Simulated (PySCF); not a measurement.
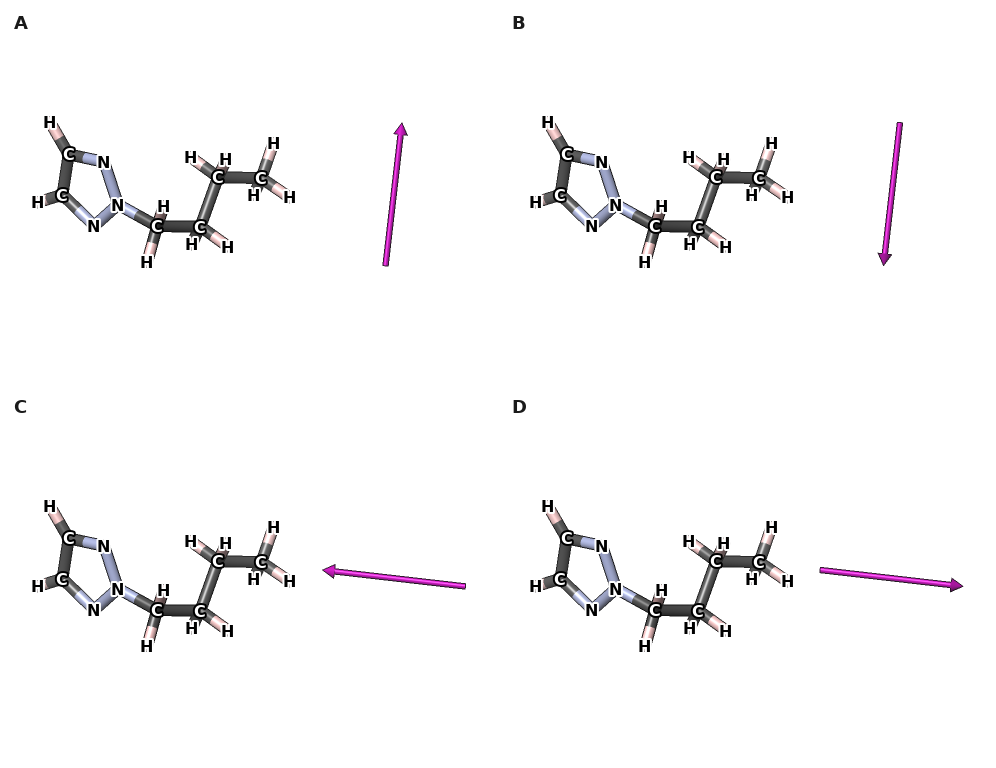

The same molecule four times, each with an arrow. Computed geometry: GFN2-xTB optimisation. No frequency run is at hand to confirm it as a minimum. Properties computed with PBE0/pcSseg-1, gas phase (PySCF 2.14.0).

> Which arrow points along the dipole moment, from the negative to the positive end?

D. The dipole moment is 0.59 D.

The PBE0/pcSseg-1 NMR shielding run behind this (20 atoms in its input) took 96 s of wall time on one thread (processor not recorded).
